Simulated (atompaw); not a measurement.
## Yb: pseudopotential generation

- system: ytterbium (Yb, Z = 70), core [Kr] 4d10 5s2, reference valence 4f14 5p6 5d0 6s2 6p0, valence charge 22.
- method: PAW (atompaw) potential, LDA (PW92), scalar-relativistic, made with atompaw 4.2.0.5

Input:
```
Yb 70
LDA-PW scalarrelativistic loggrid 2001 logderivrange -4 5 226
6 6 5 4 0 0
6 1 0
5 2 0
0 0 0
c
c
c
c
c
v
c
c
c
v
v
c
c
v
v
3
3.00 2.15 2.50 1.50
y
0.95
n
n
y
4.2
n
y
4.55
n
custom polynom vanderbiltortho besselshape
4 0 troulliermartins
3.00
3.00
1.85
3.00
3.00
3.00
1.10
1.10
```

The lines that ask for output files, and the closing END, are left off the end of the input.

Hardware: 1 CPU thread, shared host.

Run as:
```bash
atompaw < Yb.input > Yb.log
```

Output:
```
 Completed calculations for Yb (AE)

 Exchange-correlation type: LDA, Perdew-Wang correlation

 Radial integration grid is logarithmic
 r0 =   9.7284957E-05 h =   6.8099470E-03   n =      2001 rmax =   8.0000000E+01

 Scalar relativistic calculation

 AEatom converged in 230 iterations
   nz     =  70.00
   delta  =       1.051008895571E-14

 All Electron Orbital energies:
  n  l      occupancy      energy
  1  0      2.0000000E+00 -4.4975247E+03
  2  0      2.0000000E+00 -7.6207537E+02
  3  0      2.0000000E+00 -1.7173018E+02
  4  0      2.0000000E+00 -3.3739981E+01
  5  0      2.0000000E+00 -4.0501816E+00
  6  0      2.0000000E+00 -2.9986506E-01
  2  1      6.0000000E+00 -6.7189228E+02
  3  1      6.0000000E+00 -1.4454955E+02
  4  1      6.0000000E+00 -2.4813918E+01
  5  1      6.0000000E+00 -2.0277130E+00
  6  1      0.0000000E+00 -8.4969990E-02
  3  2      1.0000000E+01 -1.1140223E+02
  4  2      1.0000000E+01 -1.3066993E+01
  5  2      0.0000000E+00 -6.0858210E-02
  4  3      1.4000000E+01 -2.3865107E-01

 Total energy
   Total                    :   -28102.34971830336144

 ---
 Completed calculations for Yb (SC)

 Exchange-correlation type: LDA, Perdew-Wang correlation

 Radial integration grid is logarithmic
 r0 =   9.7284957E-05 h =   6.8099470E-03   n =      2001 rmax =   8.0000000E+01

 Scalar relativistic calculation

 SCatom converged in   5 iterations
   nz     =  70.00
   delta  =       4.414352619485E-14

 Valence Electron Orbital energies:
  n  l      occupancy      energy
   6  0      2.0000000E+00 -2.9986505E-01
   5  1      6.0000000E+00 -2.0277130E+00
   6  1      0.0000000E+00 -8.4969990E-02
   5  2      0.0000000E+00 -6.0858210E-02
   4  3      1.4000000E+01 -2.3865106E-01

 Total energy
   Total                    :   -28102.34971827617483
   Valence                  :     -921.39416506804434

 PAW parameters:
       lmax =            3
         rc =    3.0029675806369642
        irc =         1519
   rc_shape =    2.1509309685352718
    rc_vloc =    2.5156622668241897
    rc_core =    1.5094785998978288
   Vloc: Norm-conserving Troullier-Martins with l= 4;e=   0.0000E+00
   Projector type: polynomial pseudization + Vanderbilt ortho.
   Bessel compensation charge shape zeroed at   2.1509E+00

 Number of basis functions     8
 No.   n  nodes  l      Energy         Cp coeff         Occ
  1    6    5    0   -0.2998651E+00  0.8068259E+02  0.2000000E+01
  2  999    6    0    0.9500000E+00  0.1547403E+01  0.0000000E+00
  3    5    3    1   -0.2027713E+01 -0.6584110E+01  0.6000000E+01
  4    6    4    1   -0.8496999E-01  0.3426487E+02  0.0000000E+00
  5    5    2    2   -0.6085821E-01  0.1073896E+02  0.0000000E+00
  6  999    3    2    0.4200000E+01 -0.7375257E-01  0.0000000E+00
  7    4    0    3   -0.2386511E+00 -0.4766982E+00  0.1400000E+02
  8  999    1    3    0.4550000E+01 -0.3603035E+01  0.0000000E+00

 Eigenvalues of overlap operator (in the basis of projectors):
    1        7.15165371E-02
    2        5.32510899E-01
    3        5.58407628E-01
    4        3.36935449E+00
    5        2.34008776E+02
    6        2.81727721E+02
    7        7.21727497E+02
    8        1.85348405E+03

 Orbital leakage outside PAW augmentation regions
   orb  is_core?  %out_of_sphere
   1 0    T           0.00
   2 0    T           0.00
   3 0    T           0.00
   4 0    T           0.00
   5 0    T           0.12
   6 0    F          71.20
   2 1    T           0.00
   3 1    T          -0.00
   4 1    T           0.00
   5 1    F           1.22
   6 1    F          93.06
   3 2    T           0.00
   4 2    T           0.00
   5 2    F          54.54
   4 3    F           0.64

 Summary of PAW energies
   Total valence energy     :   -921.39416786162917
   Smooth energy            :    141.17859060930519
   One center               :  -1062.57275847093433
   Smooth kinetic           :    142.17790179372511
   Vloc energy              :      7.64943259677880
   Smooth exch-corr         :    -23.05521224113716
   One-center xc            :   -545.23480719069028
```

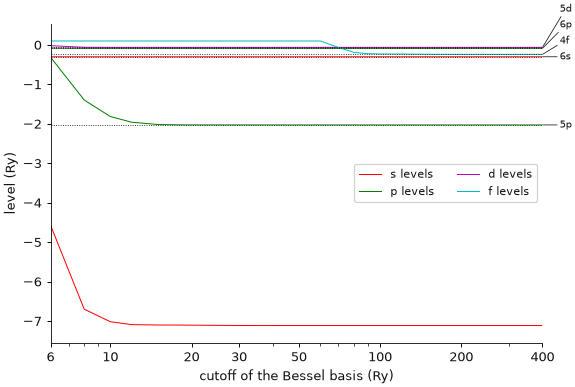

**Figure 1.** The pseudo-atom Hamiltonian at the reference potential is diagonalised in spherical Bessel functions (20 bohr box) up to the cutoff. Curves: the lowest levels of each channel that holds a bound state. Dotted lines: the all-electron valence levels.

- Ghost states: ghost state below the valence levels: s at -96.8 eV. A ghost is a state of the pseudo-atom that lies below a valence level of its channel, or is bound in a channel without one, and matches no all-electron valence level; bound levels above the valence ones can be real empty states. In Ry: s -7.11.
- Onset of the ghost: the lowest s curve lies clearly below the lowest valence level of its channel already at the lowest cutoff, 6 Ry, and ends at -7.11 Ry.
- All-electron valence levels: 6s: -0.30 Ry; 5p: -2.03 Ry; 6p: -0.08 Ry; 5d: -0.06 Ry; 4f: -0.24 Ry.

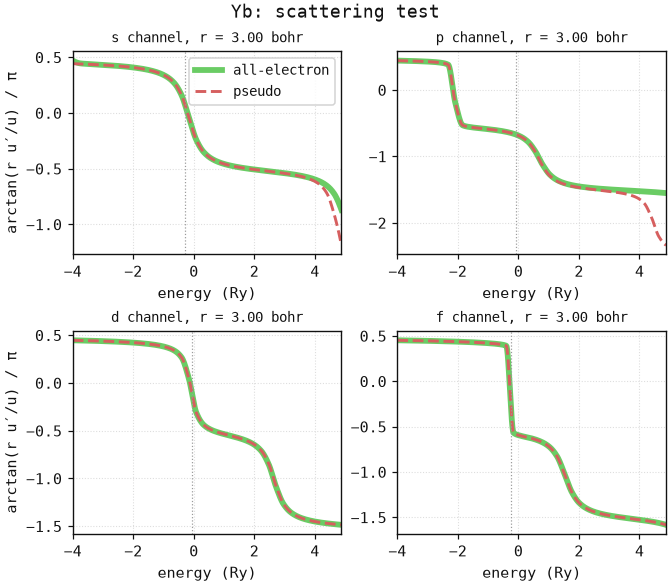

**Figure 2.** Unwrapped phase arctan(r u′/u) in units of π against energy, all-electron (solid) and pseudo (dashed); the pseudo phase is matched to the all-electron one at the reference energy. Here u = r R(r). A near-vertical step is a level narrower than the spacing of the points behind the curves. The dotted line marks the reference energy of the channel.

- Range over which the phases agree within 0.05 rad: s: between about -3.9 and 4.0 Ry; p: up to about 0.7 Ry; d: over the whole range drawn; f: over the whole range drawn.
- First channel to depart above its reference energy: the p channel: its phase error passes 0.05 rad 0.8 Ry above its reference energy, against 4.3 Ry for s. The potential isn't sound: its ghost test gives ghost state below the valence levels: s at -96.8 eV.

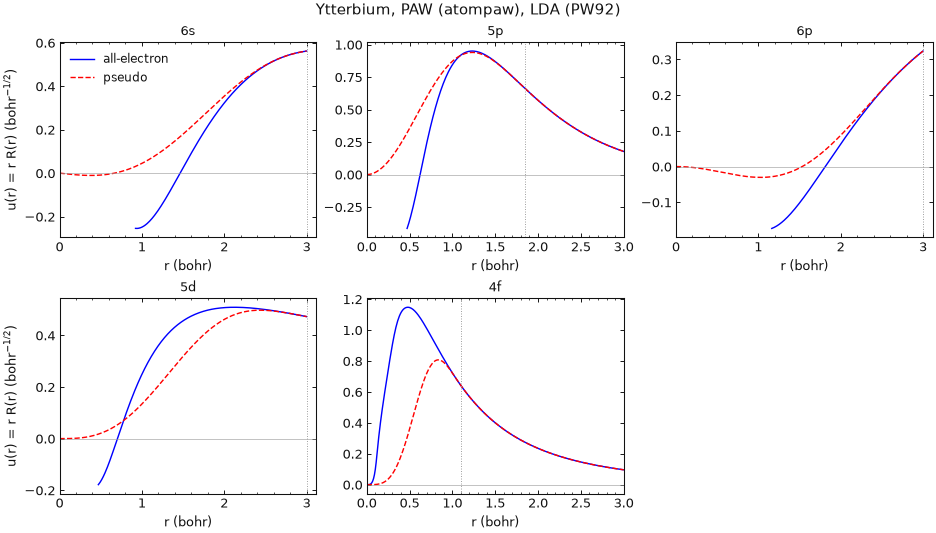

**Figure 3.** All-electron valence functions (solid) with their pseudo partners (dashed). Dotted lines mark the matching radii. The innermost oscillations of some all-electron curves aren't drawn. Pseudo-waves: 6s has a node at about 0.7 bohr; 5p has no node; 6p has a node at about 1.5 bohr; 5d has no node; 4f has no node. A node in 6p is allowed, since a lower shell of the same l is also in the valence. The node in 6s is a flaw: the lowest valence state of a channel should be nodeless.

Summary:

- outcome: generated, with a ghost state
- cutoffs needed: 180 Ry and over 300 Ry (the cutoffs, on a coarse ladder, from which the occupation-weighted sum of valence levels, in a spherical-Bessel basis at the reference potential, stays within 10 and 1 mRy of its value at 400 Ry); ghost states and empty shells don't enter this sum
- ghost test: ghost state below the valence levels: s at -96.8 eV (spherical-Bessel basis up to 400 Ry, 20 bohr box)
- lowest eigenvalue of the overlap operator S in a Bessel basis (separate test): 0.13 (s channel)
- overlap eigenvalues printed by atompaw (projector basis): 0.0715, 0.533, 0.558, 3.37, 234, 282, 722, 1.85e+03
- share of each valence orbital outside the PAW sphere: 6s 71 %, 5p 1 %, 6p 93 %, 5d 55 %, 4f 1 %
- range over which the phases arctan(r u′/u) at the test radius agree within 0.05 rad (a looser test near the poles than one of phase shifts): s: between about -3.9 and 4.0 Ry; p: up to about 0.7 Ry; d: over the whole range computed; f: over the whole range computed
- valence energy, all-electron and PAW: −921.3942 and −921.3942 Ry
- wall time: 2.3 min

Notes:

The potential has a bound ghost state, so it can't be used as it stands.
